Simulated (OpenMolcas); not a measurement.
# SF₃ (charge +1): excited-state calculation (part 1 of 2)

System: SF₃, charge +1, SMILES F[S+](F)F.
Method: CASSCF/6-31G* (OpenMolcas 26.06).

The geometry comes from this level: PBE0-D4/def2-TZVP.

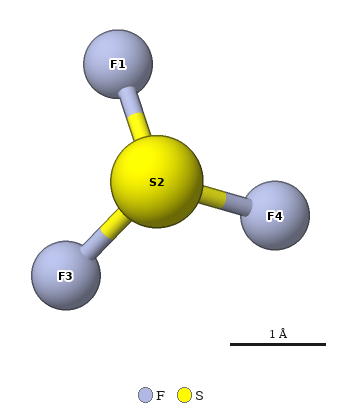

Fig. 1: The structure as given in the input (ball-and-stick view, seen on its broad side; atoms are numbered from 1 in the order of the input). Bond lengths as drawn: F–S 1.50 Å.

**Input**
```
&GATEWAY
  Coord=mol.xyz
  Basis=6-31G*
  Group=NoSym
  RICD

&SEWARD

&RASSCF
  FileOrb=$CurrDir/step1.ScfOrb
  Spin=1
  Nactel=4 0 0
  Inactive=19
  Ras2=4
  CIRoot=5 5 1
  OrbListing=Nothing
```

**File mol.xyz**
```
4

F      0.623020     0.191030     1.167760
S      0.432770    -0.058560    -0.301740
F     -0.545420    -1.197460    -0.238600
F     -0.510370     1.064990    -0.627420
```

Run as:
```bash
export MOLCAS_MEM=1860
pymolcas step2.input > step2.log
```

**Output**
```
--- Start Module: gateway ---

                                              &GATEWAY

                       available to each process: 1.9 GB of memory, 1 thread

++    Symmetry information:
      ---------------------

                    Character Table for C1

                             E
                    a        1  x, y, xy, Rz, z, xz, Ry, yz, Rx, I
--

++    Basis set information:
      ----------------------

      Basis set label: F.6-31G**....

      Electronic valence basis set:
      ------------------
      Associated Effective Charge   9.000000 au
      Associated Actual Charge      9.000000 au
      Nuclear Model: Point charge

      Shell  nPrim  nBasis  Cartesian Spherical Contaminant
         s      10       3        X
         p       4       2        X
         d       1       1        X

      Basis set label: S.6-31G**....

      Electronic valence basis set:
      ------------------
      Associated Effective Charge  16.000000 au
      Associated Actual Charge     16.000000 au
      Nuclear Model: Point charge

      Shell  nPrim  nBasis  Cartesian Spherical Contaminant
         s      16       4        X
         p      10       3        X
         d       1       1        X

      Basis set label: F.6-31G**....

      Electronic valence basis set:
      ------------------
      Associated Effective Charge   9.000000 au
      Associated Actual Charge      9.000000 au
      Nuclear Model: Point charge

      Shell  nPrim  nBasis  Cartesian Spherical Contaminant
         s      10       3        X
         p       4       2        X
         d       1       1        X
--

++    Molecular structure info:
      -------------------------

                    ************************************************
                    **** Cartesian Coordinates / bohr, angstrom ****
                    ************************************************

     Center  Label                x              y              z                     x              y              z
        1      F1               1.177337       0.360994       2.206747              0.623020       0.191030       1.167760
        2      S2               0.817817      -0.110662      -0.570206              0.432770      -0.058560      -0.301740
        3      F3              -1.030694      -2.262871      -0.450889             -0.545420      -1.197460      -0.238600
        4      F4              -0.964460       2.012539      -1.185652             -0.510370       1.064990      -0.627420

                    ***************************************
                    *    InterNuclear Distances / bohr    *
                    ***************************************

               1 F1            2 S2            3 F3            4 F4
    1 F1       0.000000
    2 S2       2.839574        0.000000
    3 F3       4.338560        2.839583        0.000000
    4 F4       4.338578        2.839589        4.338595        0.000000

                    *******************************************
                    *    InterNuclear Distances / angstrom    *
                    *******************************************

               1 F1            2 S2            3 F3            4 F4
    1 F1       0.000000
    2 S2       1.502638        0.000000
    3 F3       2.295867        1.502643        0.000000
    4 F4       2.295877        1.502646        2.295885        0.000000

                    **************************************
                    *    Valence Bond Angles / degree    *
                    **************************************
                          Atom centers                 Phi
                      1 F1       2 S2       3 F3        99.63
                      1 F1       2 S2       4 F4        99.63
                      3 F3       2 S2       4 F4        99.63
--

            Nuclear Potential Energy            208.14419218 au

--- Stop Module: gateway /rc=_RC_ALL_IS_WELL_ ---

--- Start Module: seward ---

                                              &SEWARD

                       available to each process: 1.9 GB of memory, 1 thread

               SEWARD will generate:
                  Multipole Moment integrals up to order  2
                  Kinetic Energy integrals
                  Nuclear Attraction integrals (point charge)
                  One-Electron Hamiltonian integrals
                  Velocity integrals
                  Orbital angular momentum around (  0.1193  -0.0161  -0.0832 )
                  Velocity quadrupole around (  0.1193  -0.0161  -0.0832 )
                  RI decomposed two-electron repulsion integrals stored Cholesky style
                   - acCD auxiliary basis
                   - CD Threshold:   1.00E-04

                   Integrals are discarded if absolute value <: 1.00E-14
                   Integral cutoff threshold is set to       <: 1.00E-16

            Nuclear Potential Energy            208.14419218 au

      Basis set specifications :
      Symmetry species         a
      Basis functions           64

--- Stop Module: seward /rc=_RC_ALL_IS_WELL_ ---

--- Start Module: rasscf ---

                                              &RASSCF

                       available to each process: 1.9 GB of memory, 1 thread

      Header of the ONEINT file:
      --------------------------

      OrdInt status: non-squared

      Cartesian coordinates in angstrom:
      -----------------------------------------------------
      No.  Label        X            Y            Z
      -----------------------------------------------------
       1   F1         0.62302000   0.19103000   1.16776000
       2   S2         0.43277000  -0.05856000  -0.30174000
       3   F3        -0.54542000  -1.19746000  -0.23860000
       4   F4        -0.51037000   1.06499000  -0.62742000
      -----------------------------------------------------
      Nuclear repulsion energy =  208.14419218

++    Wave function specifications:
      -----------------------------

      Number of closed shell electrons          38
      Number of electrons in active shells       4
      Max number of holes in RAS1 space          0
      Max nr of electrons in RAS3 space          0
      Number of inactive orbitals               19
      Number of active orbitals                  4
      Number of secondary orbitals              41
      Spin quantum number                      0.0
      State symmetry                             1
--

++    Orbital specifications:
      -----------------------

      Symmetry species                           1
                                                 a
      Frozen orbitals                            0
      Inactive orbitals                         19
      Active orbitals                            4
      RAS1 orbitals                              0
      RAS2 orbitals                              4
      RAS3 orbitals                              0
      Secondary orbitals                        41
      Deleted orbitals                           0
      Number of basis functions                 64
--

++    CI expansion specifications:
      ----------------------------

      Number of CSFs                            20
      Number of spin combinations               21
      Number of determinants                    36
      Number of root(s) required                 5
      Root chosen for geometry opt.              5
      CI roots used                              1     2     3     4     5
      weights                                0.200 0.200 0.200 0.200 0.200
      highest root included in the CI            5
      max. size of the explicit Hamiltonian     20
--

++    Optimization specifications:
      ----------------------------

      RASSCF algorithm: LK RI/DF
      Maximum number of macro iterations       200
      Maximum number of SX iterations          100
      Threshold for RASSCF energy            1.000E-08
      Threshold for max MO rotation          1.000E-01
      Threshold for max BLB element          1.000E-04
      Level shift parameter                  5.000E-01
      Make Quasi-Newton update
--

      The MO-coefficients are taken from the file:
      step1.ScfOrb
      Title: SCF orbitals

      Total molecular charge    1.00

      ************************************************************************************************************************
      *                                            Wave function control section                                             *
      ************************************************************************************************************************

                                         RASSCF iterations: Energy and convergence statistics
                                         ----------------------------------------------------

          iter iter root      energy       change     param      element    value   shift minimum  type update hh:mm:ss
 Nr of preliminary CI iterations:   1
        1   1    5    0  -695.03761855    0.00E+00  -5.41E-02   21  31 1  4.65E-02*  0.19   0.00    SX    NO    0:00:00
        2   1    5    0  -695.04908866   -1.15E-02*  3.45E-02   19  41 1 -2.56E-02*  0.22   0.00    SX    NO    0:00:00
        3   1    5    0  -695.05198282   -2.89E-03* -1.62E-02   13  23 1 -1.05E-02*  0.21   0.00    SX    NO    0:00:00
        4   1    5    0  -695.05277317   -7.90E-04*  1.01E-02   18  42 1  6.46E-03*  0.21   0.00    SX    NO    0:00:00
        5   1    5    0  -695.05299299   -2.20E-04* -5.98E-03   13  23 1 -2.82E-03*  0.21   0.88    QN   YES    0:00:00
        6   1    4    0  -695.05306639   -7.34E-05* -3.71E-03   13  23 1 -9.33E-04*  0.21   1.63    LS   YES    0:00:00
        7   1    4    0  -695.05307922   -1.28E-05*  1.82E-03   18  42 1  5.72E-04*  0.21   1.01    QN   YES    0:00:00
        8   1    4    0  -695.05308167   -2.45E-06*  1.24E-03   15  21 1 -2.11E-04*  0.21   1.27    QN   YES    0:00:00
        9   1    4    0  -695.05308213   -4.59E-07*  7.16E-04   15  21 1 -9.58E-05   0.21   1.58    LS   YES    0:00:00
       10   1    4    0  -695.05308220   -7.23E-08*  2.42E-04   19  41 1  1.07E-04*  0.21   1.01    QN   YES    0:00:00
       11   1    3    0  -695.05308229   -8.90E-08*  1.47E-04   21  31 1  4.39E-05   0.21   1.61    LS   YES    0:00:00
       12   1    3    0  -695.05308231   -1.45E-08*  4.48E-05   18  22 1  1.56E-05   0.21   0.98    QN   YES    0:00:00
       13   1    3    0  -695.05308231   -3.82E-09   4.59E-05   18  22 1  7.68E-06   0.21   1.90    QN   YES    0:00:00
      Convergence after 13 iterations
       14   1    3    0  -695.05308231   -1.65E-09   4.59E-05   19  20 1  4.83E-06   0.21   1.90    QN   YES    0:00:00

      ************************************************************************************************************************
                                                      Wave function printout:
                       occupation of active orbitals, and spin coupling of open shells (u,d: Spin up or down)
      ************************************************************************************************************************

      Note: transformation to natural orbitals
      has been made, which may change the order of the CSFs.

      printout of CI-coefficients larger than  0.05 for root  1
      energy=    -695.407905
      conf/sym  1111     Coeff  Weight
             1  2200  -0.99378 0.98759
             6  2020   0.07153 0.00512
             8  2002   0.07153 0.00512
```

Cost: the OpenMolcas run behind this (4 atoms in its input) took 2.4 s of wall time on one thread of Intel Xeon 6975P-C (Granite Rapids). The host was shared with other jobs.
